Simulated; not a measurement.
# Dielectric response of CdS (10-10) films, part 2 of 5

Wanted: ε of wurtzite CdS (10-10) by finite fields on slabs, and the band edges against the vacuum where run.

Plane-wave DFT, PBE, built-in PAW (the session's first sound run).

So far, gap on the k-mesh (eV): step 2 (relaxation, 12 atoms, units 3) 1.45.

### Step 3. The relaxed film, single point, 12 atoms, units 3

The film was relaxed beforehand; a single point on the relaxed positions gives its levels and potential.

Input file input.yaml:

```yaml
crystal:
  lattice:
    - [4.14, 0.0, 0.0]
    - [0.0, 6.72, 0.0]
    - [0.0, 0.0, 26.3658054006]
  atoms:
    - { symbol: Cd, position: [0.0, 0.0450367026, 0.359261742] }
    - { symbol: S, position: [0.0, 0.3831172383, 0.3269438477] }
    - { symbol: Cd, position: [0.5, 0.4833259363, 0.3755321226] }
    - { symbol: S, position: [0.5, 0.8665987412, 0.3882895866] }
    - { symbol: Cd, position: [0.5, -0.0133207096, 0.4821927906] }
    - { symbol: S, position: [0.5, 0.3662420495, 0.4710060104] }
    - { symbol: Cd, position: [0.0, 0.4866792976, 0.5178072068] }
    - { symbol: S, position: [0.0, 0.866242062, 0.5289939917] }
    - { symbol: Cd, position: [0.0, -0.0166740497, 0.6244678779] }
    - { symbol: S, position: [0.0, 0.3665987538, 0.6117104151] }
    - { symbol: Cd, position: [0.5, 0.5450367253, 0.6407382538] }
    - { symbol: S, position: [0.5, 0.8831172526, 0.6730561547] }
kpoints:
  mp_grid: { grid: [6, 4, 1] }
hamiltonian:
  xc: pbe
scf:
  occupations: { method: fixed }
  convergence: { dr2_threshold: 1.0e-09 }
efield:
  axis: 3
  dipole_correction: true
  ramp_position: 0.97
  ramp_width: 0.06
output:
  eigenvalues: true
  write_potential: true
  write_density: true
  volumetric_format: npy
```

Launch:

```sh
$ dft run input.yaml --threads 8 --pin off --max-ram 12288MiB --backend cpu --events-out ev --progress --plain --runs-dir out
```

Numbers of over 12 decimals in the logs are rounded to 6 here.

What it wrote:

```text
[...]
Crystal: 12 atoms, lattice volume = 733.518 Å³
Basis set: ecut = 420 eV, 14327 PW (Γ)
Bands: 94, of which v1, the nominal top of the filled ones, is band 78 counted from 1 (77 counted from 0)
Symmetry: 2 space group operations
k-points: 12 of 24 (time reversal used)
[...]
SCF iter   1: F=—  HF=-54945.815118 eV  |F-HF|=—  |Δ(HF+E_count)|=         —  Δρ=8.04e-4  dr2=1.98e-2  ethr=1.77e-3  p=-0.000 e·Å  D=-1.39e-8 V/Å  ΔV_dip=0.00 eV  dr2_dipole=1.26e-8  V_vac-E_F(+/−)=5.80/5.80 eV  ⟨swp⟩=5.5  Hψ=4059  notcnv=0  defer=161
[...]
SCF iter   9: F=-54945.815470 eV  HF=-54945.815470 eV  |F-HF|=5.17e-10  |Δ(HF+E_count)|=   3.43e-9  Δρ=1.74e-7  dr2=4.72e-10  ethr=1.00e-12  p=-0.000 e·Å  D=-1.04e-6 V/Å  ΔV_dip=0.00 eV  dr2_dipole=1.10e-10  V_vac-E_F(+/−)=5.91/5.91 eV  ⟨swp⟩=19.3  Hψ=5753  notcnv=0
SCF 1 converged in 9 iterations: F = -54945.815470 eV  dr2 = 4.72e-10
[...]
SCF converged after 9 iterations
Free energy (F): -54945.815470 eV
[...]
Internal energy: -54945.815470 eV  (E = F + TS)
E sigma→0 (E₀):  -54945.815470 eV
Fermi energy:    -0.671981 eV
Dipole field:    D = 0.000006 V/Å  (p = 0.000026 e·Å, saw-weighted, corrected)
Work function:   Φ+ = 5.9123 eV   Φ− = 5.9125 eV
[...]
--- Band table (eV; the first three rows and the last of 12) ---
  k-point 0: bands = [... 74 lower, -1.1389, -0.9588, -0.8068, -0.6720, 0.7775, 1.5736, 2.3546, 2.5481, ... 12 higher]
  k-point 1: bands = [... 74 lower, -1.1482, -1.0938, -0.9454, -0.7997, 1.3944, 1.8326, 2.3955, 2.4302, ... 12 higher]
  k-point 2: bands = [... 74 lower, -1.1546, -1.1545, -1.0413, -1.0413, 2.1286, 2.1286, 2.4335, 2.4335, ... 12 higher]
  k-point 11: bands = [... 74 lower, -1.8728, -1.8728, -1.6829, -1.6828, 2.7426, 2.7426, 2.9899, 2.9899, ... 12 higher]
```

Elapsed: 14 s, on 8 threads of Arm Neoverse V2, shared host; peak memory 2.8 GiB.

The column dr2 measures how far the density is from self-consistency, as an energy; F and HF (Harris–Foulkes) agree once it is small.

Numbers from this step:

```yaml
dipole_along_the_normal: 2.56e-5 e·Å
```

Running mean over 3.585 Å of the planar mean; the ramp of the sawtooth is left out. The electron's electrostatic potential energy less the highest filled level by z:

```tsv
z (Å)	electron's electrostatic potential energy less the highest filled level (eV)
4	5.91
6	5.77
8	1.79
10	-1.24
12	-1.21
14	-1.17
16	-1.32
18	0.631
20	5.49
22	5.91
```

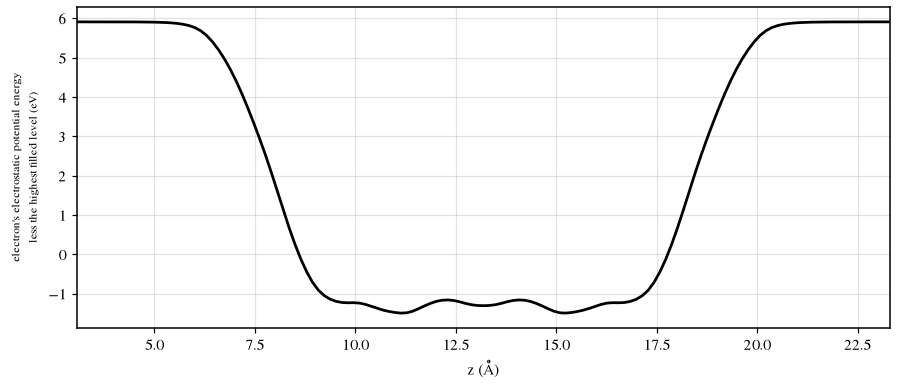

Electron's electrostatic potential energy less the highest filled level against z.

The gap is 1.45 eV, with the valence edge 5.91 eV and the conduction edge 4.46 eV under the upper vacuum level.

### Step 4. Atoms held, 12 atoms, units 3, field 0.1 V/Å

A sawtooth potential applies the field, turning back in the middle of the vacuum. With the dipole correction the typed value is the field outside the slab. The induced dipole is small, so the SCF threshold is tight.

input.yaml, as its differences from that of step 3:

```diff
@@ -24,3 +24,3 @@
   occupations: { method: fixed }
-  convergence: { dr2_threshold: 1.0e-09 }
+  convergence: { dr2_threshold: 1.0e-10 }
 efield:
@@ -30,4 +30,4 @@
   ramp_width: 0.06
+  amplitude: 0.1
 output:
-  eigenvalues: true
   write_potential: true
```

What it wrote:

```text
[...]
Crystal: 12 atoms, lattice volume = 733.518 Å³
Basis set: ecut = 420 eV, 14327 PW (Γ)
Bands: 94, of which v1, the nominal top of the filled ones, is band 78 counted from 1 (77 counted from 0)
Symmetry: 2 space group operations
k-points: 12 of 24 (time reversal used)
[...]
SCF iter   1: F=—  HF=-54949.653223 eV  |F-HF|=—  |Δ(HF+E_count)|=         —  Δρ=2.73e-2  dr2=1.24e1  ethr=3.10e-3  p=0.159 e·Å  D=3.93e-2 V/Å  ΔV_dip=-1.04 eV  dr2_dipole=1.61e-3  V_vac-E_F(+/−)=7.37/6.00 eV  ⟨swp⟩=6.2  Hψ=4002  notcnv=0  defer=163
[...]
SCF iter  13: F=-54945.822558 eV  HF=-54945.822558 eV  |F-HF|=1.53e-10  |Δ(HF+E_count)|=  9.39e-10  Δρ=1.06e-7  dr2=6.31e-11  ethr=1.00e-12  p=0.142 e·Å  D=3.50e-2 V/Å  ΔV_dip=-0.92 eV  dr2_dipole=2.35e-15  V_vac-E_F(+/−)=6.60/5.11 eV  ⟨swp⟩=20.8  Hψ=5509  notcnv=0
SCF 1 converged in 13 iterations: F = -54945.822558 eV  dr2 = 6.31e-11
[...]
SCF converged after 13 iterations
[...]
Free energy (F): -54945.822558 eV
[...]
Internal energy: -54945.822558 eV  (E = F + TS)
E sigma→0 (E₀):  -54945.822558 eV
Fermi energy:    -0.650967 eV
Dipole field:    D = 0.034973 V/Å  (p = 0.141768 e·Å, saw-weighted, corrected)
Work function:   not extracted (applied field tilts the vacuum); planar V_es + V_field profile in the machine report
[...]
--- Band table (eV; the first three rows and the last of 12) ---
  k-point 0: bands = [... 74 lower, -1.1384, -0.9529, -0.8264, -0.6510, 0.7741, 1.5740, 2.3522, 2.5490, ... 12 higher]
  k-point 1: bands = [... 74 lower, -1.1559, -1.0752, -0.9639, -0.7797, 1.3883, 1.8351, 2.3927, 2.4313, ... 12 higher]
  k-point 2: bands = [... 74 lower, -1.2053, -1.1012, -1.0974, -0.9832, 2.0861, 2.1651, 2.4228, 2.4421, ... 12 higher]
  k-point 11: bands = [... 74 lower, -1.8620, -1.8549, -1.7489, -1.6158, 2.7262, 2.7558, 2.9436, 3.0254, ... 12 higher]
```

Elapsed: 16 s, on 8 threads; peak memory 2.8 GiB.

Numbers from this step:

- gap on the k-mesh: 1.425 eV
- dipole along the normal: 0.1418 e·Å

The dipole is 0.142 e·Å, and the gap on the mesh 1.425 eV.

### Step 5. Single point, 12 atoms, units 3, field -0.1 V/Å

input.yaml, as its differences from that of step 4:

```diff
@@ -30,3 +30,3 @@
   ramp_width: 0.06
-  amplitude: 0.1
+  amplitude: -0.1
 output:
```

What it wrote:

```text
[...]
Crystal: 12 atoms, lattice volume = 733.518 Å³
Basis set: ecut = 420 eV, 14327 PW (Γ)
Bands: 94, of which v1, the nominal top of the filled ones, is band 78 counted from 1 (77 counted from 0)
Symmetry: 2 space group operations
k-points: 12 of 24 (time reversal used)
[...]
k-point 0: bands = [... 74 lower, -1.1384, -0.9529, -0.8264, -0.6510, 0.7741, 1.5740, 2.3522, 2.5490, ... 12 higher]
  k-point 1: bands = [... 74 lower, -1.1559, -1.0752, -0.9639, -0.7797, 1.3883, 1.8351, 2.3927, 2.4313, ... 12 higher]
  k-point 2: bands = [... 74 lower, -1.2053, -1.1012, -1.0974, -0.9832, 2.0861, 2.1651, 2.4228, 2.4421, ... 12 higher]
  k-point 11: bands = [... 74 lower, -1.8620, -1.8549, -1.7489, -1.6158, 2.7262, 2.7558, 2.9436, 3.0254, ... 12 higher]
[key lines of the parts left out:]
SCF converged after 13 iterations
Free energy (F): -54945.822558 eV
Fermi energy:    -0.650975 eV
Dipole field:    D = -0.034973 V/Å  (p = -0.141767 e·Å, saw-weighted, corrected)
```

The job ended after 15 s (8 threads; peak memory 2.8 GiB; 1.9 min of CPU time).

The dipole is -0.142 e·Å, and the gap on the mesh 1.425 eV.

### Step 6. Response with the atoms held, 12 atoms, units 3

This step: plane-wave DFT, PBE, built-in PAW; response to a field along the normal, atoms held.

The two fields give this film's response with the atoms held: the electronic part.

Numbers from this step:

```yaml
equivalent_conductor_thickness_p_eps_0ae: 9.221 Å
distance_between_the_outer_atoms: 9.126 Å
thickness: 10.76 Å
inner_field_over_outer_field: 0.1645
local_eps_in_the_middle: 6.080
```

Local field over the applied field, running mean. From the potentials at -0.1 and 0.1 V/Å; running mean over 3.585 Å, taken twice. Table of local field over applied field by z:

```tsv
z (Å)	local field over applied field
4	0.927
5	0.959
6	0.871
7	0.714
8	0.519
9	0.341
10	0.226
11	0.176
12	0.164
13	0.164
14	0.164
15	0.169
16	0.201
17	0.290
18	0.449
19	0.645
20	0.821
21	0.934
22	0.982
```

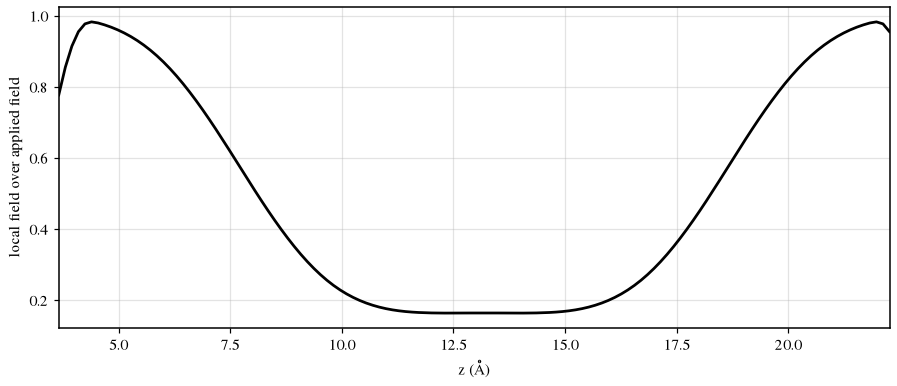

Local field over applied field against z.

Electrons, planar mean, per unit field. Induced electron density against z:

```tsv
z (Å)	induced electron density (e/Å³ per V/Å)
4	2.2e-6
5	2.3e-5
6	2.0e-4
7	0.00126
8	0.00243
9	0.00167
10	-0.00123
11	-1.3e-4
12	5.1e-4
13	4.6e-4
14	-9.7e-4
15	-7.3e-5
16	0.00121
17	-9.0e-4
18	-0.00184
19	-0.00205
20	-4.1e-4
21	-5.2e-5
22	-5.3e-6
```

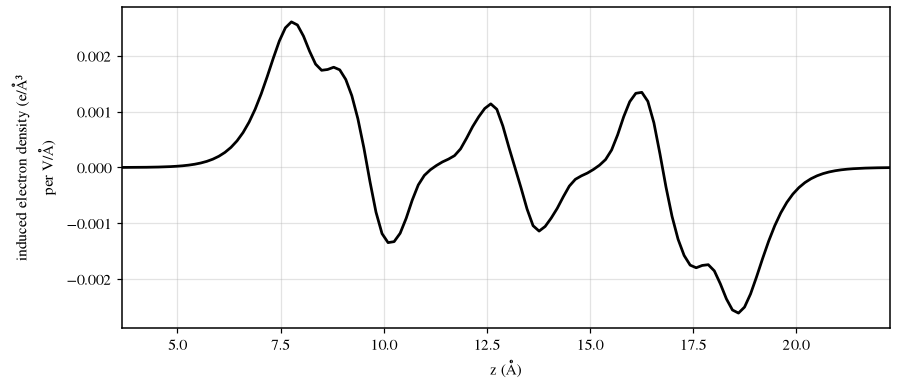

Induced electron density, plotted against z.

By hand: between -0.1 and 0.1 V/Å the dipole changes by 0.2835 e·Å, a slope of 1.418 e·Å²/V. A perfect conductor of thickness t has p = ε₀AEt, so t = 180.95 × 1.418 / 27.821 = 9.22 Å (e/ε₀ = 180.95 V·Å, A in Å²).

The induced dipole is that of a conductor 9.22 Å thick.

### Step 7. Relaxing in the field, 12 atoms, field 0.05 V/Å

This step: plane-wave DFT, PBE, built-in PAW.

Now the atoms may follow the field. A weak field makes forces of meV/Å to tens of meV/Å, so the force tolerance is set well below the usual one.

input.yaml, as its differences from that of step 5:

```diff
@@ -30,3 +30,6 @@
   ramp_width: 0.06
-  amplitude: -0.1
+  amplitude: 0.05
+relax:
+  f_tol: 0.0006
+  max_steps: 70
 output:
```

What it wrote:

```text
[...]
Crystal: 12 atoms, lattice volume = 733.518 Å³
Basis set: ecut = 420 eV, 14327 PW (Γ), exchange–correlation on 60×90×360 points (8 copies of the dense FFT grid, shifted against one another)
Bands: 94, of which v1, the nominal top of the filled ones, is band 78 counted from 1 (77 counted from 0)
Symmetry: 2 space group operations
k-points: 12 of 24 (time reversal used)
[...]
SCF iter   1: F=—  HF=-54949.644637 eV  |F-HF|=—  |Δ(HF+E_count)|=         —  Δρ=2.74e-2  dr2=1.24e1  ethr=3.10e-3  p=0.080 e·Å  D=1.97e-2 V/Å  ΔV_dip=-0.52 eV  dr2_dipole=4.03e-4  V_vac-E_F(+/−)=7.05/6.36 eV  ⟨swp⟩=5.8  Hψ=3796  notcnv=0  defer=160
[...]
SCF iter  13: F=-54945.817044 eV  HF=-54945.817044 eV  |F-HF|=1.24e-10  |Δ(HF+E_count)|=  5.75e-10  Δρ=9.21e-8  dr2=4.75e-11  ethr=1.00e-12  p=0.071 e·Å  D=1.75e-2 V/Å  ΔV_dip=-0.46 eV  dr2_dipole=2.79e-16  V_vac-E_F(+/−)=6.26/5.52 eV  ⟨swp⟩=7.0  Hψ=5413  notcnv=0
SCF 1 converged in 13 iterations: F = -54945.817044 eV  dr2 = 4.75e-11
[...]
relax step   1: F+E_penalty+E_count = -54945.81704445 eV  Δ(F+E_penalty+E_count) = +0.000e0 eV  max|allowed force component| = 1.939e-2 eV/Å  Δτ_max = 0.0000 Å  (13 SCF iters, accepted)
[...]
SCF iter   8: F=-54945.817182 eV  HF=-54945.817182 eV  |F-HF|=7.28e-12  |Δ(HF+E_count)|=  6.48e-10  Δρ=8.18e-8  dr2=4.21e-11  ethr=1.00e-12  p=0.076 e·Å  D=1.88e-2 V/Å  ΔV_dip=-0.50 eV  dr2_dipole=5.37e-13  V_vac-E_F(+/−)=6.25/5.54 eV  ⟨swp⟩=7.0  Hψ=5367  notcnv=0
SCF 2 converged in 8 iterations: F = -54945.817182 eV  dr2 = 4.21e-11
relax step   2: F+E_penalty+E_count = -54945.81718158 eV  Δ(F+E_penalty+E_count) = -1.371e-4 eV  max|allowed force component| = 1.919e-3 eV/Å  Δτ_max = 0.0029 Å  (8 SCF iters, accepted)
SCF iter   1: F=—  HF=-54945.817121 eV  |F-HF|=—  |Δ(HF+E_count)|=         —  Δρ=1.45e-5  dr2=2.30e-6  ethr=6.70e-8  p=0.076 e·Å  D=1.88e-2 V/Å  ΔV_dip=-0.50 eV  dr2_dipole=7.20e-9  V_vac-E_F(+/−)=6.25/5.54 eV  ⟨swp⟩=3.5  Hψ=2083  notcnv=0  defer=168
[...]
SCF iter   6: F=-54945.817184 eV  HF=-54945.817184 eV  |F-HF|=5.82e-11  |Δ(HF+E_count)|=  5.09e-10  Δρ=1.36e-7  dr2=9.59e-11  ethr=1.00e-12  p=0.076 e·Å  D=1.88e-2 V/Å  ΔV_dip=-0.50 eV  dr2_dipole=3.28e-12  V_vac-E_F(+/−)=6.25/5.54 eV  ⟨swp⟩=7.0  Hψ=5406  notcnv=0
SCF 3 converged in 6 iterations: F = -54945.817184 eV  dr2 = 9.59e-11
relax step   3: F+E_penalty+E_count = -54945.81718376 eV  Δ(F+E_penalty+E_count) = -2.174e-6 eV  max|allowed force component| = 7.406e-4 eV/Å  Δτ_max = 0.0008 Å  (6 SCF iters, accepted)
SCF iter   1: F=—  HF=-54945.817184 eV  |F-HF|=—  |Δ(HF+E_count)|=         —  Δρ=7.48e-6  dr2=4.20e-7  ethr=4.35e-9  p=0.076 e·Å  D=1.88e-2 V/Å  ΔV_dip=-0.50 eV  dr2_dipole=3.25e-9  V_vac-E_F(+/−)=6.25/5.54 eV  ⟨swp⟩=3.2  Hψ=2122  notcnv=0  defer=135
[...]
SCF iter   6: F=-54945.817184 eV  HF=-54945.817184 eV  |F-HF|=1.46e-11  |Δ(HF+E_count)|=  1.24e-10  Δρ=5.83e-8  dr2=1.64e-11  ethr=1.00e-12  p=0.076 e·Å  D=1.88e-2 V/Å  ΔV_dip=-0.50 eV  dr2_dipole=3.55e-13  V_vac-E_F(+/−)=6.25/5.54 eV  ⟨swp⟩=6.0  Hψ=5088  notcnv=0
SCF 4 converged in 6 iterations: F = -54945.817184 eV  dr2 = 1.64e-11
relax step   4: F+E_penalty+E_count = -54945.81718408 eV  Δ(F+E_penalty+E_count) = -3.230e-7 eV  max|allowed force component| = 2.254e-4 eV/Å  Δτ_max = 0.0004 Å  (6 SCF iters, accepted)
NSCF: frozen V_eff on 12 k-points
[...]
SCF converged after 6 iterations
[...]
Free energy (F): -54945.817184 eV
[...]
Internal energy: -54945.817184 eV  (E = F + TS)
E sigma→0 (E₀):  -54945.817184 eV
Fermi energy:    -0.670468 eV
Dipole field:    D = 0.018847 V/Å  (p = 0.076399 e·Å, saw-weighted, corrected)
Work function:   not extracted (applied field tilts the vacuum); planar V_es + V_field profile in the machine report
[...]
--- Forces (eV/Å), atoms counted from 1 ---
  atom   1  Cd     0.00000000     0.00017528    -0.00011058
  atom   2  S      0.00000000    -0.00010778     0.00010316
  atom   3  Cd     0.00000000     0.00009262     0.00002540
  atom   4  S      0.00000000    -0.00006506     0.00002792
  atom   5  Cd     0.00000000    -0.00004673     0.00017368
  atom   6  S      0.00000000    -0.00005632    -0.00022413
  atom   7  Cd     0.00000000    -0.00009442     0.00014058
  atom   8  S      0.00000000     0.00007599    -0.00005707
  atom   9  Cd     0.00000000    -0.00009121    -0.00009083
  atom  10  S      0.00000000     0.00022529    -0.00000494
  atom  11  Cd     0.00000000    -0.00018927    -0.00005132
  atom  12  S      0.00000000     0.00008054     0.00006801
  max |Σ_I F_I| component: 1.06e-6 eV/Å
--- Band table (eV; the first three rows and the last of 12) ---
  k-point 0: bands = [... 74 lower, -1.1392, -0.9586, -0.8088, -0.6705, 0.7768, 1.5734, 2.3536, 2.5477, ... 12 higher]
  k-point 1: bands = [... 74 lower, -1.1502, -1.0914, -0.9472, -0.7983, 1.3935, 1.8325, 2.3946, 2.4299, ... 12 higher]
  k-point 2: bands = [... 74 lower, -1.1728, -1.1367, -1.0564, -1.0264, 2.1173, 2.1384, 2.4274, 2.4388, ... 12 higher]
  k-point 11: bands = [... 74 lower, -1.8737, -1.8703, -1.7045, -1.6615, 2.7362, 2.7468, 2.9786, 3.0004, ... 12 higher]
--- Relaxed structure (4 steps of the walk, 4 accepted, 0 SCFs on fresh bases) ---
  F+E_penalty+E_count = -54945.81718408 eV   max|allowed force component| = 2.254e-4 eV/Å
  atoms:
    - { symbol: Cd, position: [0.0, 0.045406, 0.359383] }
    - { symbol: S, position: [0.0, 0.383308, 0.326875] }
    - { symbol: Cd, position: [0.5, 0.483480, 0.375574] }
    - { symbol: S, position: [0.5, 0.866776, 0.388219] }
    - { symbol: Cd, position: [0.5, -0.013326, 0.482220] }
    - { symbol: S, position: [0.5, 0.366297, 0.470940] }
    - { symbol: Cd, position: [0.0, 0.486621, 0.517856] }
    - { symbol: S, position: [0.0, 0.866249, 0.528924] }
    - { symbol: Cd, position: [0.0, -0.016832, 0.624512] }
    - { symbol: S, position: [0.0, 0.366397, 0.611666] }
    - { symbol: Cd, position: [0.5, 0.544681, 0.640839] }
    - { symbol: S, position: [0.5, 0.882943, 0.672993] }
```

Run time: 34 s. Hardware: 8 threads; peak memory 2.8 GiB.

Hardly anything moved in the relaxation; the energy changed by under 0.2 meV an atom.

This step gave:

```yaml
gap_on_the_k_mesh: 1.447 eV
dipole_along_the_normal: 0.07640 e·Å
```

The relaxation took 4 steps and lowered the energy by 1.4e-4 eV; the largest force on the free atoms ends at 2.2e-4 eV/Å.

The dipole is 0.0764 e·Å, and the gap on the mesh 1.447 eV.

### Step 8. Field on, atoms free, 12 atoms, field -0.05 V/Å

The opposite sign, again from the field-free geometry; the difference of the two cancels what relaxes without a field.

input.yaml, as its differences from that of step 7:

```diff
@@ -30,3 +30,3 @@
   ramp_width: 0.06
-  amplitude: 0.05
+  amplitude: -0.05
 relax:
```

What it wrote:

```text
[...]
Crystal: 12 atoms, lattice volume = 733.518 Å³
Basis set: ecut = 420 eV, 14327 PW (Γ), exchange–correlation on 60×90×360 points (8 copies of the dense FFT grid, shifted against one another)
Bands: 94, of which v1, the nominal top of the filled ones, is band 78 counted from 1 (77 counted from 0)
Symmetry: 2 space group operations
k-points: 12 of 24 (time reversal used)
[...]
- { symbol: Cd, position: [0.5, -0.013379, 0.482144] }
    - { symbol: S, position: [0.5, 0.366249, 0.471076] }
    - { symbol: Cd, position: [0.0, 0.486674, 0.517780] }
    - { symbol: S, position: [0.0, 0.866297, 0.529060] }
    - { symbol: Cd, position: [0.0, -0.016520, 0.624426] }
    - { symbol: S, position: [0.0, 0.366776, 0.611781] }
    - { symbol: Cd, position: [0.5, 0.545406, 0.640617] }
    - { symbol: S, position: [0.5, 0.883308, 0.673125] }
[key lines of the parts left out:]
SCF converged after 6 iterations
Free energy (F): -54945.817184 eV
Fermi energy:    -0.670468 eV
Dipole field:    D = -0.018847 V/Å  (p = -0.076399 e·Å, saw-weighted, corrected)
```

The job ended after 33 s (8 threads; peak memory 2.8 GiB).

Hardly anything moved in the relaxation; the energy changed by under 0.2 meV an atom.

The relaxation took 4 steps and lowered the energy by 1.4e-4 eV; the largest force on the free atoms ends at 2.2e-4 eV/Å.

The dipole is -0.0764 e·Å, and the gap on the mesh 1.447 eV.

### Step 9. Response with the atoms relaxed, 12 atoms, units 3

This step: plane-wave DFT, PBE, built-in PAW; response to a field along the normal, atoms relaxed.

The two relaxed runs give the static response.

Numbers from this step:

| Quantity | Value |
| --- | --- |
| equivalent conductor thickness p/(ε₀AE) | 9.938 Å |
| inner field over outer field | 0.1108 |
| local ε in the middle | 9.027 |

Local field over the applied field, running mean. From the potentials at -0.05 and 0.05 V/Å; running mean over 3.585 Å, taken twice. Table of local field over applied field by z:

```tsv
z (Å)	local field over applied field
4	0.928
5	0.955
6	0.882
7	0.695
8	0.490
9	0.270
10	0.138
11	0.106
12	0.101
13	0.129
14	0.111
15	0.0995
16	0.125
17	0.199
18	0.413
19	0.620
20	0.822
21	0.938
22	0.978
```

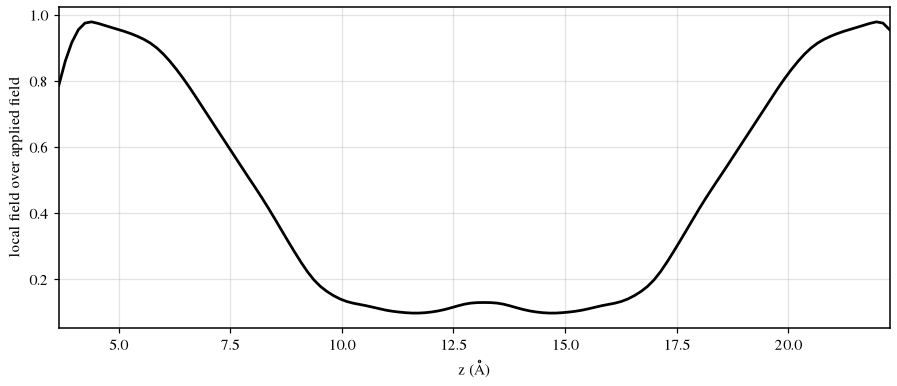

Local field over applied field, plotted against z.

The induced dipole is that of a conductor 9.94 Å thick.

(Part 2 of 5 ends here.)

[Logs are printed without paths, hosts, clocks, repeated set-up lines and the standing remarks that a program may print on its own settings, such as how far it seeks lower states.]

[Hosts, paths, dates, database ids (printed as entryN), source tags and the programs' standing remarks are cut or masked in the printed files.]

[Maps of the electrostatic potential energy from the program leave out the sawtooth potential of an applied field or a dipole correction, so their vacuum need not be flat; planar profiles and work functions include it.]
